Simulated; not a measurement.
# Mg(0001) + 1 ML S (top) / vacuum / Mg(0001): current against voltage, part 2 of 2

Aim: the current through Mg(0001) + 1 ML S (top) / vacuum / Mg(0001) against voltage, with the density solved under bias.

unnamed code; plane-wave DFT, PBE, PAW files; relaxation of a short slab with its outermost layers held (the session's first sound run).

So far. Step 2 (Relaxing the junction's middle): The largest force component on a free atom ends at 0.0064 eV/Å, under the tolerance of 0.03, after 5 steps.

## 3. The bias sweep

This step: plane-wave DFT, PBE, PAW files; density and current solved under bias between two reservoirs (Landauer), middle relaxed in a short slab, bulk layers laid on.

System of this step: Mg(0001) + 1 ML S (top) / vacuum / Mg(0001). The cell holds 22 atoms: 21 Mg and 1 S. Its edges and angles: a = 3.209 Å, b = 3.209 Å, c = 71.138 Å, α = 90.0°, β = 90.0°, γ = 120.0°. It derives from Mg. Regions: left lead, 12 atoms (11 Mg and 1 S); right lead, 10 atoms (10 Mg). Vacuum lies along c.

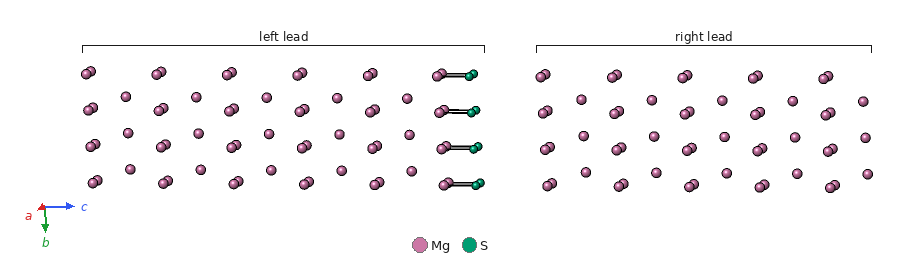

The cell of this step (magnesium pink, sulfur teal). 1×3×1 cells are drawn. Some periodic images of atoms are drawn too.

The input, input.yaml:

```yaml
crystal:
  lattice:
    - [3.20927, 0.0, 0.0]
    - [-1.604635, 2.7793093476, 0.0]
    - [0.0, 0.0, 71.1383039706]
  atoms:
    - { symbol: Mg, position: [0.0, 0.0, 0.0983998719] }
    - { symbol: Mg, position: [0.3333333333, 0.6666666667, 0.1350210008] }
    - { symbol: Mg, position: [0.0, 0.0, 0.1716421297] }
    - { symbol: Mg, position: [0.3333333333, 0.6666666667, 0.2082632587] }
    - { symbol: Mg, position: [0.0, 0.0, 0.2448843876] }
    - { symbol: Mg, position: [0.3333333333, 0.6666666667, 0.2815055165] }
    - { symbol: Mg, position: [0.0, 0.0, 0.3181266454] }
    - { symbol: Mg, position: [0.3333333333, 0.6666666667, 0.3547477743] }
    - { symbol: Mg, position: [0.0, 0.0, 0.3913689032] }
    - { symbol: Mg, position: [0.3333333333, 0.6666666667, 0.4275268592] }
    - { symbol: Mg, position: [0.0, 0.0, 0.4632945876] }
    - { symbol: S, position: [0.0, 0.0, 0.4964928895] }
    - { symbol: Mg, position: [0.0, 0.0, 0.5709629261] }
    - { symbol: Mg, position: [0.3333333333, 0.6666666667, 0.6086310968] }
    - { symbol: Mg, position: [0.0, 0.0, 0.6452522257] }
    - { symbol: Mg, position: [0.3333333333, 0.6666666667, 0.6818733546] }
    - { symbol: Mg, position: [0.0, 0.0, 0.7184944835] }
    - { symbol: Mg, position: [0.3333333333, 0.6666666667, 0.7551156124] }
    - { symbol: Mg, position: [0.0, 0.0, 0.7917367413] }
    - { symbol: Mg, position: [0.3333333333, 0.6666666667, 0.8283578703] }
    - { symbol: Mg, position: [0.0, 0.0, 0.8649789992] }
    - { symbol: Mg, position: [0.3333333333, 0.6666666667, 0.9016001281] }
kpoints:
  mp_grid: { grid: [7, 7, 1] }
hamiltonian:
  xc: pbe
scf:
  occupations: { method: fermi_dirac, width: 0.1 }
  max_iter: 80
output:
  current_voltage:
    leads: [[3, 5], [17, 19]]
    bias: [0.5, -0.5, 1.0, -1.0]
    kmesh: [16, 16]
    de: 0.036
    electrode_ends: [11, 12]
  write_potential: true
  write_density: true
  volumetric_format: npy
  elf: true
```

Run with:

```bash
$ dft run input.yaml --threads 8 --pin off --max-ram 14336MiB --backend cpu --events-out ev --progress --plain --runs-dir out
```

Numbers of over 12 decimals in the logs are rounded to 6 here.

Output:

```text
[...]
Crystal: 22 atoms, lattice volume = 634.522 Å³
Basis set: ecut = 420 eV, 12609 PW (Γ)
Bands: 130, of which v1, the nominal top of the filled ones, is band 108 counted from 1 (107 counted from 0)
Symmetry: 6 space group operations
[...]
k-points: 8 of 49 (time reversal used)
[...]
SCF iter   1: F=—  HF=-41303.846788 eV  |F-HF|=—  |Δ(HF+E_count)|=         —  Δρ=1.98e-2  dr2=8.25e2  ethr=1.77e-3  ⟨swp⟩=10.9  Hψ=4705  notcnv=0  defer=21
[...]
SCF iter   9: F=-41300.655357 eV  HF=-41300.655357 eV  |F-HF|=7.68e-9  |Δ(HF+E_count)|=   1.61e-9  Δρ=4.89e-7  dr2=8.56e-9  ethr=3.91e-11  ⟨swp⟩=1.4  Hψ=2578  notcnv=0
SCF 1 converged in 9 iterations: F = -41300.655357 eV  dr2 = 8.56e-9
[...]
bias +0 V, iteration  1: dr2 2.68e-2 eV, mean Fermi level 3.7405 eV
bias +0 V, iteration  2: dr2 4.04e-4 eV, mean Fermi level 3.7441 eV
bias +0 V, iteration  3: dr2 5.90e-5 eV, mean Fermi level 3.7442 eV
bias +0 V, iteration  4: dr2 1.87e-6 eV, mean Fermi level 3.7445 eV
bias +0 V, iteration  5: dr2 9.16e-8 eV, mean Fermi level 3.7445 eV
bias +0.5 V, iteration  1: dr2 9.09e1 eV, mean Fermi level 3.6736 eV
bias +0.5 V, iteration  2: dr2 4.36e0 eV, mean Fermi level 3.7320 eV
bias +0.5 V, iteration  3: dr2 9.20e-2 eV, mean Fermi level 3.7291 eV
bias +0.5 V, iteration  4: dr2 4.23e-3 eV, mean Fermi level 3.7316 eV
bias +0.5 V, iteration  5: dr2 2.02e-4 eV, mean Fermi level 3.7315 eV
bias +0.5 V, iteration  6: dr2 1.17e-4 eV, mean Fermi level 3.7308 eV
bias +0.5 V, iteration  7: dr2 6.55e-6 eV, mean Fermi level 3.7309 eV
bias +0.5 V, iteration  8: dr2 1.68e-6 eV, mean Fermi level 3.7309 eV
bias +0.5 V, iteration  9: dr2 7.12e-8 eV, mean Fermi level 3.7309 eV
bias -0.5 V, iteration  1: dr2 1.00e-3 eV, mean Fermi level 3.7573 eV
bias -0.5 V, iteration  2: dr2 1.47e-4 eV, mean Fermi level 3.7588 eV
bias -0.5 V, iteration  3: dr2 1.46e-5 eV, mean Fermi level 3.7592 eV
bias -0.5 V, iteration  4: dr2 7.35e-7 eV, mean Fermi level 3.7595 eV
bias -0.5 V, iteration  5: dr2 3.39e-8 eV, mean Fermi level 3.7595 eV
bias +1 V, iteration  1: dr2 3.17e-3 eV, mean Fermi level 3.7126 eV
bias +1 V, iteration  2: dr2 6.66e-4 eV, mean Fermi level 3.7152 eV
bias +1 V, iteration  3: dr2 5.26e-5 eV, mean Fermi level 3.7158 eV
bias +1 V, iteration  4: dr2 5.49e-6 eV, mean Fermi level 3.7161 eV
bias +1 V, iteration  5: dr2 9.76e-7 eV, mean Fermi level 3.7162 eV
bias +1 V, iteration  6: dr2 7.68e-8 eV, mean Fermi level 3.7162 eV
bias -1 V, iteration  1: dr2 3.04e-3 eV, mean Fermi level 3.7710 eV
bias -1 V, iteration  2: dr2 2.49e-4 eV, mean Fermi level 3.7730 eV
bias -1 V, iteration  3: dr2 2.23e-5 eV, mean Fermi level 3.7735 eV
bias -1 V, iteration  4: dr2 1.32e-6 eV, mean Fermi level 3.7737 eV
bias -1 V, iteration  5: dr2 8.44e-8 eV, mean Fermi level 3.7737 eV
transmission: 141 of 1410 steps passed
transmission: 282 of 1410 steps passed
[...]
transmission: 1410 of 1410 steps passed
[...]
SCF converged after 9 iterations
Free energy (F): -41300.655357 eV
[...]
Internal energy: -41300.325961 eV  (E = F + TS)
E sigma→0 (E₀):  -41300.490659 eV
Entropy (-TS):   -0.329396 eV (-14.973 meV/atom)
Fermi energy:    3.743519 eV
[...]
--- Band table (eV; the first three rows and the last of 8) ---
  k-point 0: bands = [... 104 lower, 1.2570, 1.6458, 2.0333, 2.3549, 2.9830, 3.4939, 3.8984, 4.5363, ... 18 higher]
  k-point 1: bands = [... 104 lower, 1.6078, 2.0299, 2.3959, 2.7231, 3.3069, 3.7997, 3.8689, 4.2986, ... 18 higher]
  k-point 2: bands = [... 104 lower, 2.2423, 2.6696, 3.1539, 3.4843, 3.8256, 4.2577, 4.3620, 4.9115, ... 18 higher]
  k-point 7: bands = [... 104 lower, 3.9803, 4.0610, 4.0826, 4.0995, 4.1081, 4.1390, 4.1771, 4.2267, ... 18 higher]
--- Current–voltage curve ---
  leads      : [3, 5] from 7.00 to 27.84 and [17, 19] from 43.30 to 64.14 Å, reservoirs outside 20.26 and 50.88
  electrodes : end at 35.32 and 40.62 Å
  density    : 176 bands, filled at a thermal energy of 1.000e-1 eV; current at 300 K
  bias (V)   current (A)   every other point   every other energy   edges, levels   drop (V)   electrons moved   misfit (meV)   iterations
        +0      0.0000e0            0.0000e0             0.0000e0        0.0000e0     +0.000            0.00e0           57.7   5
      +0.5     2.0606e-7           2.0899e-7            2.0608e-7      1.6084e-11     +0.495           8.62e-3           57.6   9
      -0.5    -1.4079e-7          -1.5269e-7           -1.4070e-7      9.2003e-11     -0.495          -8.67e-3           56.5   5
        +1     4.5916e-7           4.7770e-7            4.5834e-7      1.3477e-11     +0.991           1.72e-2           57.9   6
        -1    -2.5528e-7          -2.4261e-7           -2.5505e-7      1.3899e-11     -0.991          -1.74e-2           57.3   5
  At 0 V the conductance is 3.2663e-7 S, 3.6620e12 S/m².
```

Wall time 4 min (8 threads of Arm Neoverse V2, shared host); peak memory 4 GiB; 25 min of CPU time.

This step gave:

```
free energy                               : -41300.6554 eV
energy at zero smearing                   : -41300.4907 eV
Fermi energy                              : 3.744 eV
conductance at 0 V                        : 3.66e12 S/m²
conductance at 0 V per cell               : 0.004216 G₀
current at 0.5 V                          : 2.06e-7 A
voltage drop at 0.5 V                     : 0.4953 V
current at -0.5 V                         : -1.41e-7 A
voltage drop at -0.5 V                    : -0.4954 V
current at 1 V                            : 4.59e-7 A
voltage drop at 1 V                       : 0.9907 V
current at -1 V                           : -2.55e-7 A
voltage drop at -1 V                      : -0.9911 V
cell area                                 : 8.920 Å²
I/V at the lowest positive bias, per cell : 0.005319 G₀
```

Cell area 8.920 Å². Current through one cell, I against bias:

| bias (V) | current through one cell, I (nA) |
| --- | --- |
| -1.000 | -255 |
| -0.500 | -141 |
| 0.000 | 0 |
| 0.500 | 206 |
| 1.000 | 459 |

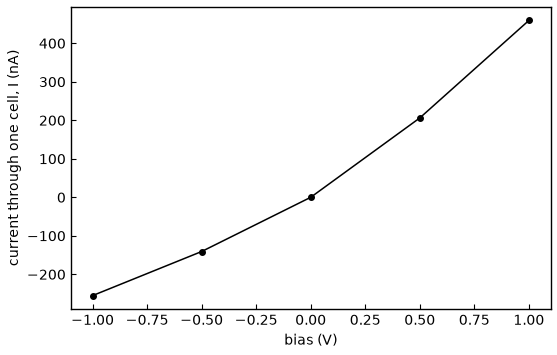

Current through one cell, I against bias.

Curves for up to five of the biases; the window between the two Fermi levels is ±V/2. The transmission per spin, zone mean by energy, zero at the mean Fermi level; read off at these points:

| energy (eV) | 0 V | 0.5 V | -0.5 V | 1 V | -1 V |
| --- | --- | --- | --- | --- | --- |
| -0.75 | - | - | - | 0.00392 | 0.00169 |
| -0.50 | - | 0.00440 | 0.00292 | 0.00425 | 0.00216 |
| -0.25 | 0.00503 | 0.00498 | 0.00250 | 0.00558 | 0.00317 |
| 0.00 | 0.00416 | 0.00570 | 0.00398 | 0.00582 | 0.00331 |
| 0.25 | 0.00617 | 0.00483 | 0.00431 | 0.00684 | 0.00343 |
| 0.50 | - | 0.00779 | 0.00481 | 0.00637 | 0.00485 |
| 0.75 | - | - | - | 0.00997 | 0.00508 |

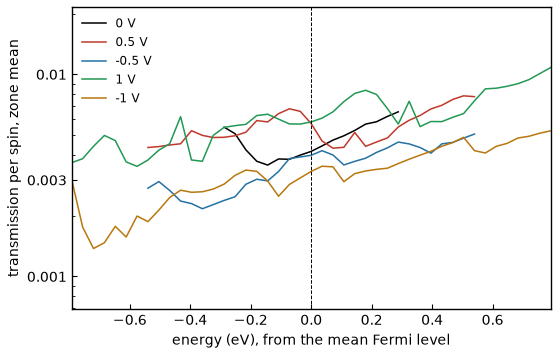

Transmission per spin, zone mean, plotted against energy.

Table of open channels of the leads at 0 V, zone mean by energy, zero at the Fermi level:

```
energy (eV)  channels left  channels right
     -0.288          0.824           0.824
     -0.252          0.824           0.824
     -0.216          0.871           0.871
     -0.180          0.895           0.895
     -0.144          0.941           0.941
     -0.108          0.941           0.941
     -0.072          0.941           0.941
     -0.036          0.941           0.941
      0.000          0.918           0.941
      0.036           1.06            1.06
      0.072           1.06            1.06
      0.108          0.965           0.965
      0.144          0.988           0.941
      0.180           1.08            1.08
      0.216           1.01            1.01
      0.252           1.01            1.01
      0.288          0.965            1.01
```

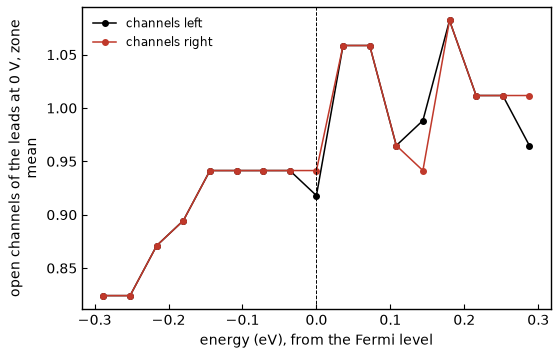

Open channels of the leads at 0 V, zone mean against energy.

The Hartree potential energy less that at 0 V, planar mean by z:

```
z (Å)  0.5 V (eV)  -0.5 V (eV)  1 V (eV)  -1 V (eV)
    0     -0.0238      0.00777   -0.0414     0.0203
   10       0.236       -0.235     0.471     -0.468
   20       0.236       -0.229     0.470     -0.459
   30       0.235       -0.233     0.468     -0.467
   40      -0.270        0.271    -0.540      0.540
   50      -0.261        0.265    -0.523      0.529
   60      -0.266        0.266    -0.530      0.530
   70     -0.0815       0.0653    -0.155      0.134
```

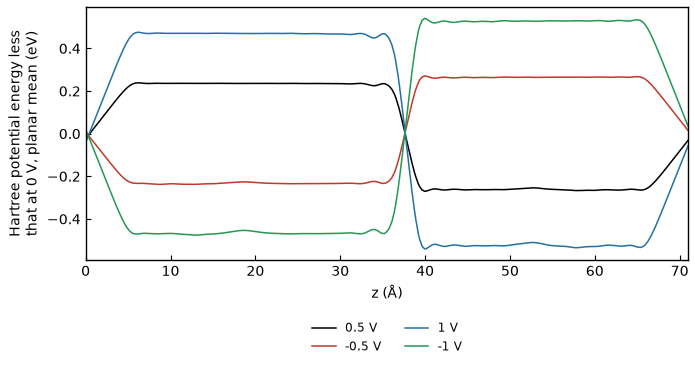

Hartree potential energy less that at 0 V, planar mean, plotted against z.

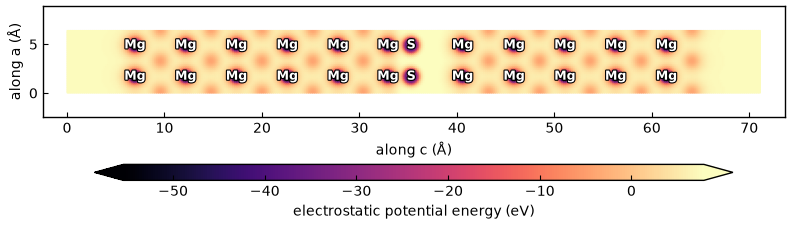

Electrostatic potential energy in the ca plane at fractional y = 1.000, with atoms of Mg and S within 0.2 Å of it. With pseudopotentials it is smooth inside the atoms' cores, unlike the true potential. The map starts off the cell's origin, so that atoms lie inside it.

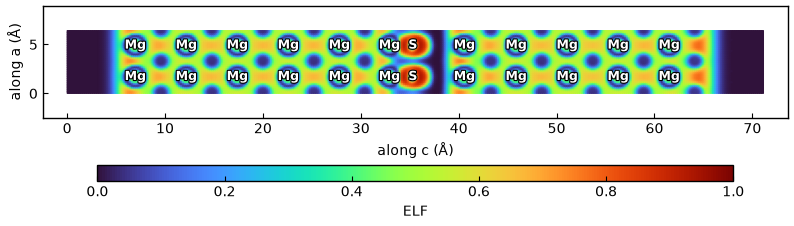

ELF in the ca plane at fractional y = 1.000, with atoms of Mg and S within 0.2 Å of it. It is the smooth field of the valence electrons, not physical close to the nuclei. The map starts off the cell's origin, so that atoms lie inside it.

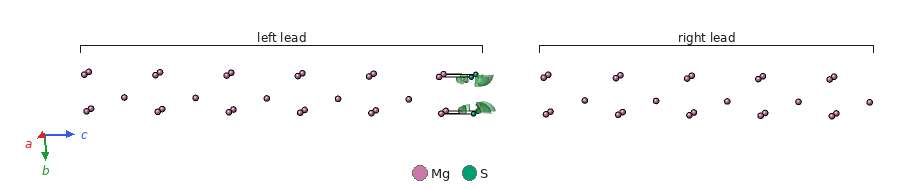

Surface of ELF = 0.85.

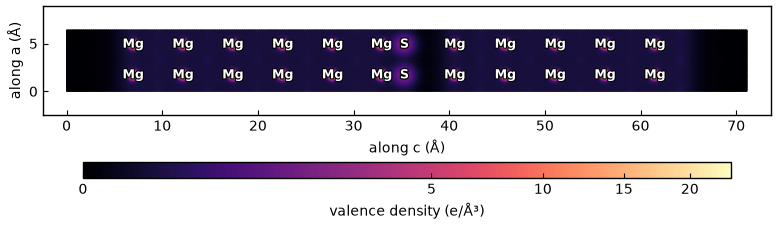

Valence density in the ca plane at fractional y = 1.000, with atoms of Mg and S within 0.2 Å of it. It is the smooth field of the valence electrons, not physical close to the nuclei. The map starts off the cell's origin, so that atoms lie inside it. The colour scale is stretched toward low values.

The biased cycles converged, and the potential of a lead differs from one period to the next by at most 58 meV, more than the few hundredths of an eV wanted.

By hand: at 1 V the transmission averages 0.00604 per spin between −V/2 and V/2, so I ≈ G0 T V = 7.748×10⁻⁵ S × 0.00604 × 1 V = 4.7e-7 A, against 4.6e-7 A from the program's sum.

## 4. Slope of the curve

This step: plane-wave DFT, PBE, PAW files; density and current solved under bias between two reservoirs (Landauer), differences of the sweep.

The dI/dV by differences by bias:

```csv
bias (V),dI/dV by differences (G0 a cell)
-0.750,0.00296
-0.250,0.00363
0.250,0.00532
0.750,0.00653
```

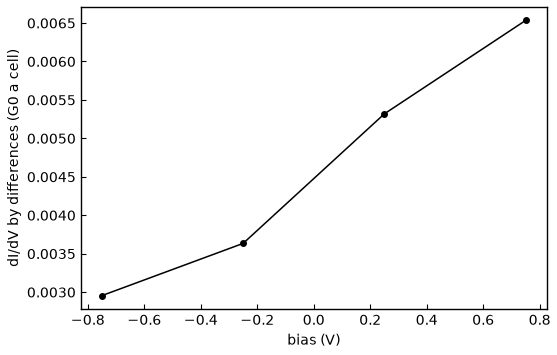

dI/dV by differences, plotted against bias.

Rectification, by row:

```csv
|V| (V),I(+V) / |I(-V)|
0.5,1.464
1,1.799
```

## 5. Summary of results

| Quantity | Value |
| --- | --- |
| conductance at 0 V | 3.7e12 S/m² |
| current density at -1 V | -2.86e12 A/m² |
| current density at -0.5 V | -1.58e12 A/m² |
| current density at 0.5 V | 2.31e12 A/m² |
| current density at 1 V | 5.15e12 A/m² |
| voltage drop at 1 V | 0.991 V |

In words: The junction passes 5.1e12 A/m² at 1 V and has a conductance of 3.7e12 S/m² at 0 V. With 0.0042 G0 per surface cell the junction is in the tunnelling regime. 99.1 % of the bias falls between the cuts in the two leads at 1 V, the rest at the reservoirs. From 0.5 to 1 V in size, I/V changes by a factor of 1.1 on the positive branch (near linear) and 0.91 on the negative one (near linear). The conductance at 0 V is 0.79 times I/V at 0.5 V: the 0 V transmission averaged over ±0.25 eV is 0.0045; the step from there to 0.0053 is the change of the transmission under bias. At ±1 V the current is 1.8 times larger when the lower lead has the higher Fermi level, and the half mesh gives the same sense (2.0). The leads' potential fails to repeat by up to 58 meV, more than the few hundredths of an eV wanted. On every other k-point the current differs by up to 8.5 % (at -0.5 V), a sign, though no proof, that the mesh serves. After relaxation the S layer stands 2.4 Å over the lower face and 5.3 Å under the upper one. A full monolayer in a 1×1 cell is an idealisation; many of these adsorbates order at lower coverage.

[Logs are printed without paths, hosts, clocks, repeated set-up lines and the standing remarks that a program may print on its own settings, such as how far it seeks lower states.]

[Hosts, paths, dates, database ids (printed as entryN), source tags and the programs' standing remarks are cut or masked in the printed files.]
